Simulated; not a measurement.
The calculation's input:

```
crystal:
  periodic: [false, false, false]
  atoms:
    - {symbol: Si, position_ang: [0.438310, 0.533267, 1.478814]}
    - {symbol: N, position_ang: [0.164307, -0.106648, -0.091304]}
    - {symbol: C, position_ang: [-0.602385, -1.313932, -0.276289]}
    - {symbol: C, position_ang: [0.189292, 0.746745, -1.253490]}
    - {symbol: H, position_ang: [0.831131, 1.613063, -1.078034]}
    - {symbol: H, position_ang: [-0.718521, 1.268087, 2.081898]}
    - {symbol: H, position_ang: [1.571281, 1.492007, 1.391238]}
    - {symbol: H, position_ang: [0.760792, -0.600432, 2.384954]}
    - {symbol: H, position_ang: [-0.537409, -1.947869, 0.610907]}
    - {symbol: H, position_ang: [-0.211964, -1.888866, -1.125321]}
    - {symbol: H, position_ang: [-1.667252, -1.116417, -0.473358]}
    - {symbol: H, position_ang: [0.591692, 0.204221, -2.118106]}
    - {symbol: H, position_ang: [-0.809374, 1.116873, -1.531806]}
basis:
  gaussian: {orbitals: def2-TZVPP}
hamiltonian: {xc: pbe0, dispersion: d4}
output: {orbitals: {seedname: orbitals}}
```

Command:

```sh
dft run in.yaml --threads 4 --pin off --events-out ev --progress --plain --max-ram 9574MiB
```

The reactant side of a reaction path; geometry: PBE0-D4/def2-TZVP.

Theory: RKS PBE0-D4/def2-TZVPP.

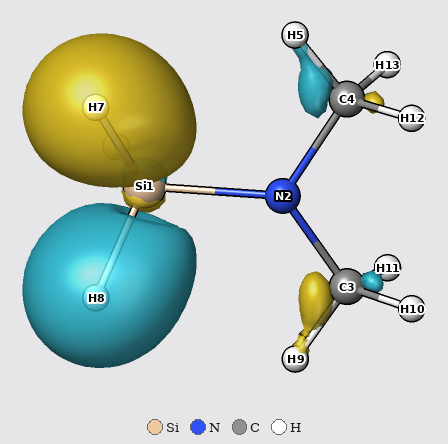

C₂H₉NSi. The HOMO−1 at ±0.15 Å⁻³ᐟ² (yellow and cyan are the two phases), seen at a tilt.

> What is the character of this orbital?

By Hirshfeld shares it lies mainly on Si1 (about 40 %), H8 (about 25 %) and H7 (about 25 %). Its energy is −9.45 eV.

Run time: the PBE0-D4/def2-TZVPP run behind this (13 atoms in its input) took 2.7 s on 4 threads of Arm Neoverse V1. The host was shared, so the time is rough. The program was a development build.
